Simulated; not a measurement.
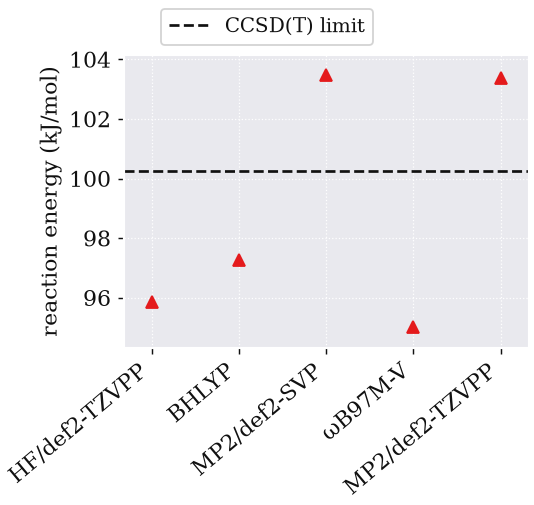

Electronic reaction energy of Si₂H₅SF (F[SiH]([SiH3])S) + C₂H₇NS (CSCN) → Si₂NH₇S (N[SiH]([SiH3])S) + C₂H₅FS (CSCF) (SMILES in brackets) at several levels (functionals in def2-TZVPP unless a basis is named), isolated molecules at PBE0-D4 triple-zeta geometries, minima by their frequencies, no zero-point or thermal terms. The line is frozen-core CCSD(T) at the basis limit (MP2 extrapolated from triple and quadruple zeta, plus CCSD(T) less MP2 in a smaller set). No dispersion term is added to BHLYP. The distance of MP2/def2-SVP and MP2/def2-TZVPP to the limit includes basis error.

Which level comes closest to the line (CCSD(T) limit), and which misses most?

Answer. Closest BHLYP (97.3 kJ/mol), against 100.3 kJ/mol; farthest ωB97M-V (95.0 kJ/mol).

What range do the values span, the line included?

Answer. From 95.0 kJ/mol (ωB97M-V) to 103.5 kJ/mol (MP2/def2-SVP).

Caveats: one conformer of each flexible molecule.
